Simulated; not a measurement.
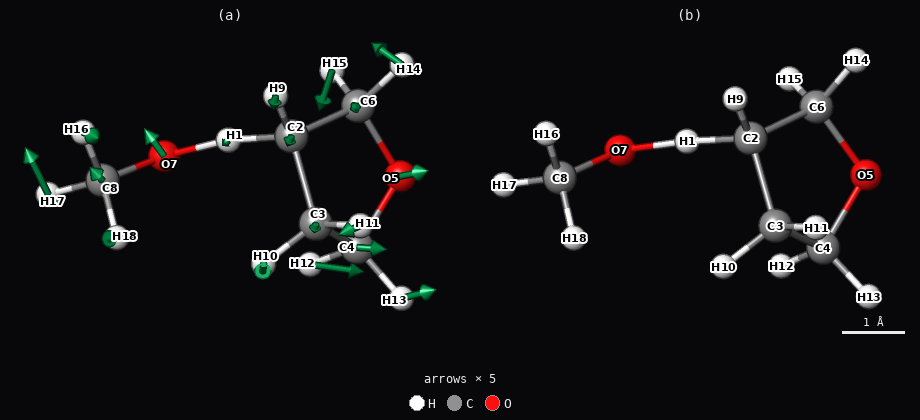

The structure of C5H11O2 (multiplicity 2) before (left) and after (right) a saddle-point search, at one scale. The green arrows give the displacements, 5 times their true length.

A ball-and-stick model, seen face on.

The reaction that was planned forms H1–O7 and breaks H1–C2 (atoms numbered from 1 in input order).

Method: UKS PBE0-D4/def2-TZVP.

Input
```yaml
crystal:
  periodic: [false, false, false]
  atoms:
    - {symbol: H, position_ang: [-0.368414, 0.820753, 0.132602]}
    - {symbol: C, position_ang: [0.550563, 0.240438, 0.716025]}
    - {symbol: C, position_ang: [0.417527, -1.223590, 0.368314]}
    - {symbol: C, position_ang: [1.048866, -1.231278, -1.017284]}
    - {symbol: O, position_ang: [2.129162, -0.329865, -0.926959]}
    - {symbol: C, position_ang: [1.821679, 0.677735, 0.010662]}
    - {symbol: O, position_ang: [-1.366290, 1.252200, -0.559195]}
    - {symbol: C, position_ang: [-2.520071, 0.905206, 0.107283]}
    - {symbol: H, position_ang: [0.444611, 0.529471, 1.770994]}
    - {symbol: H, position_ang: [-0.619016, -1.593438, 0.385435]}
    - {symbol: H, position_ang: [1.007856, -1.841304, 1.069081]}
    - {symbol: H, position_ang: [0.308651, -0.891120, -1.768386]}
    - {symbol: H, position_ang: [1.439104, -2.211746, -1.328443]}
    - {symbol: H, position_ang: [2.665228, 0.780201, 0.719633]}
    - {symbol: H, position_ang: [1.695788, 1.657368, -0.488952]}
    - {symbol: H, position_ang: [-2.623381, 1.373207, 1.107337]}
    - {symbol: H, position_ang: [-3.363604, 1.275518, -0.508301]}
    - {symbol: H, position_ang: [-2.668358, -0.189854, 0.210050]}
basis:
  gaussian: {orbitals: def2-TZVP}
magnetization: {spin_polarized: true, initial_magnetization: 1}
hamiltonian: {xc: pbe0, dispersion: d4}
saddle:
  f_tol: 0.01
  max_steps: 50
  order_check: false
  mode_guess:
    - [-0.6337, 0.2496, -0.3878]
    - [0.1692, -0.1177, 0.1002]
    - [-0.0071, -0.0035, -0.0138]
    - [-0.0028, -0.0013, -0.0141]
    - [-0.0005, 0.0047, -0.0039]
    - [-0.0189, -0.0098, -0.0175]
    - [0.4249, -0.1738, 0.2922]
    - [0.0867, -0.0103, 0.0081]
    - [-0.0714, 0.0546, 0.0086]
    - [-0.0102, 0.0142, 0.0081]
    - [-0.0107, -0.0184, -0.0030]
    - [-0.0022, 0.0064, -0.0018]
    - [0.0001, -0.0004, -0.0016]
    - [-0.0085, 0.0229, -0.0101]
    - [-0.0295, 0.0064, 0.0034]
    - [-0.0033, -0.0321, 0.0110]
    - [0.1194, 0.0073, -0.0184]
    - [-0.0014, 0.0011, 0.0403]
```

What changed between the two?

Answer. The largest move after the best rigid fit is that of H17, 0.19 Å. By element the largest moves are H 0.19 Å, O 0.13 Å, C 0.10 Å. Near-neighbour distances that change, for instance: C2–H9 1.099 → 1.090 Å, C3–H11 1.105 → 1.096 Å, O7–C8 1.377 → 1.385 Å, O5–C6 1.410 → 1.417 Å. The search converged after 19 steps with a largest force component of 0.0039 eV/Å and a curvature of −10.26 eV/Å² along the mode that it followed. The run took about 300 s of wall time on a shared GPU.

Hardware used: one NVIDIA H100 GPU, with 4 threads (processor not recorded). The GPU was shared, and the program was a development build.
